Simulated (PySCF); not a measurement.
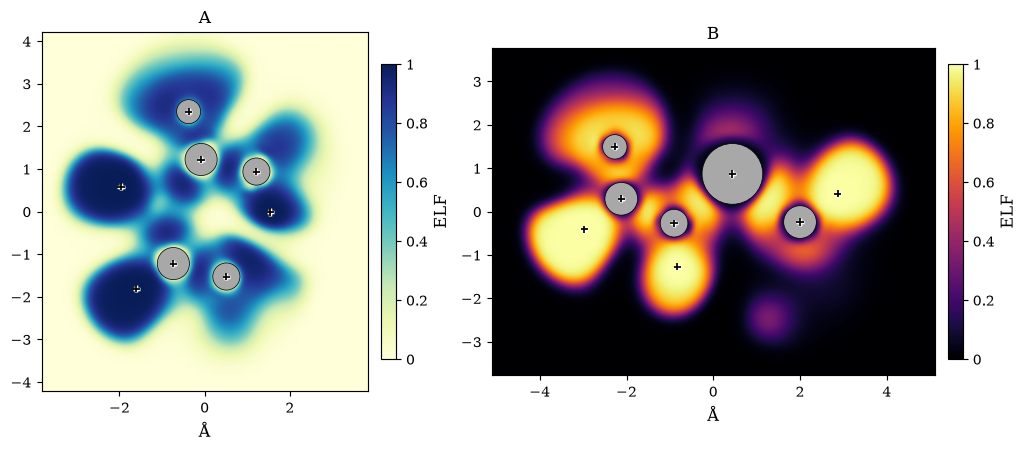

The ELF of 2 systems, each on a plane through atoms (crosses mark nuclei in the plane; grey discs cover the cores).

These are results of CAM-B3LYP/def2-SVPD, SCF density, gas phase (PySCF), not measurements.

System 1: C$_{4}$H$_{9}$NOSi, the plane of atoms Si4, N5 and C6. Geometry: GFN2-xTB.

```xyz
16

C    -2.4189    1.2549    0.6780
C    -1.5968    0.6675   -0.1735
C    -1.1628   -0.7539   -0.0868
Si    0.5704   -0.9288    0.7033
N     1.6213    0.0293   -0.3338
C     2.9131    0.0423    0.0247
O     3.3132   -0.5687    0.9846
H    -2.8541    0.7137    1.5020
H    -2.6967    2.2909    0.5864
H    -1.1777    1.2367   -0.9944
H    -1.1648   -1.2006   -1.0816
H    -1.8648   -1.3171    0.5250
H     1.0158   -2.3186    0.6403
H     0.5877   -0.3438    2.0399
H     1.3304    0.5587   -1.1392
H     3.5771    0.6463   -0.6189
```

System 2: C$_{3}$H$_{6}$N$_{2}$O (SMILES [H]/N=C/CC(N)=O), the plane of atoms C4, N5 and H12. Geometry: GFN2-xTB, normal-mode sample at 600 K.

```xyz
12

N     1.1157    0.9339    0.6844
C     1.3773   -0.1295   -0.0248
C     0.2944   -0.7437   -0.8573
C    -1.1129   -0.4646   -0.3155
N    -1.3940    0.7360    0.1790
O    -2.0306   -1.1990   -0.4674
H     1.7716    1.0696    1.4619
H     2.2415   -0.7967    0.1319
H     0.2373   -1.8614   -0.7216
H     0.5133   -0.3912   -1.9761
H    -2.2746    0.7337    0.8345
H    -0.6700    1.3422    0.5144
```

**Match each panel to its system.**

Panel A is system 2, C$_{3}$H$_{6}$N$_{2}$O: the plane holds N, C, O and H. C–O (1.19 Å): the ELF peaks at about 0.85 between the atoms; a multiple bond. Panel B is system 1, C$_{4}$H$_{9}$NOSi: the plane holds C, Si, N, O and H. C–O (1.21 Å): the ELF peaks at about 0.85 between the atoms (a short, multiple covalent bond).

Cost: of two timed runs behind this (TDDFT CAM-B3LYP/def2-SVPD; inputs of 12 to 16 atoms), the shorter took 36 s of wall time and the longer 85 s, on one thread of Arm Neoverse N1. The hosts were shared with other jobs.
